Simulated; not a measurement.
The Cf⁺ ion; electrons: [Xe] 4f14 5d10 5f10 6s2 6p5 7s2 (high spin). The calculation used the in-house radial solver at this level: scalar-relativistic Kohn-Sham, PBE, spin-polarised, spherical densities, point nucleus.

```
Z 98
configuration [Hg] 5f10 6p5 7s2 6d0 7p0
relativity scalar-relativistic
functional pbe,pbe
spin polarised
nucleus point
c 137.035999084
```

Launched within a batch that task.json describes:
```bash
python run_ks.py task.json out
```

Wanted: the radial spin density.

The curve integrates to 5 unpaired electrons, held by 5f (+4) and 6p (+1). Its largest value, 4.24 electrons/bohr, lies near r = 0.94 bohr. Regions of the opposite sign hold 0.023 electrons in all, from the polarisation of filled shells.

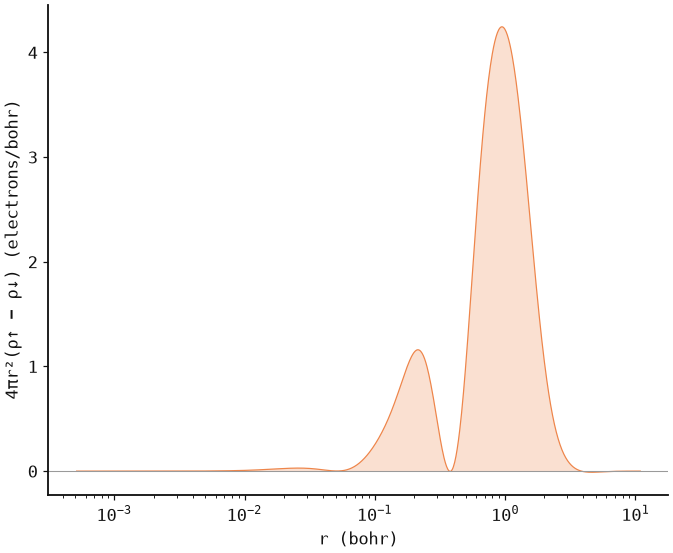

The run behind this took 0.43 s (wall time) on one thread (processor not recorded).
